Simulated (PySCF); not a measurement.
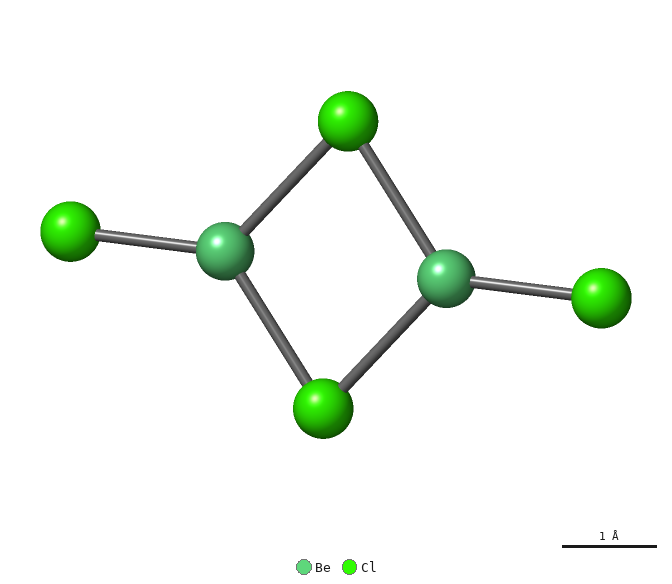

Source: calculation with PySCF.

The picture shows a molecular structure as a ball-and-stick model. Every bond is drawn as one stick, whatever its order.

Q: Give the formula.

A: Be2Cl4, 6 atoms: 2 beryllium and 4 chlorine.

Q: Give the symmetry (Schoenflies symbol).

A: D2h.

Q: Count the bonded pairs by element.

A: 6 Be–Cl. Sticks follow a distance rule.

Q: How many atoms are distinct by symmetry?

A: 3: 2 Be, 2 Cl, 2 Cl.

Run time: the PBE0-D3(BJ)/def2-SVP geometry optimisation behind this (6 atoms in its input) took 47 s on one thread (processor not recorded).
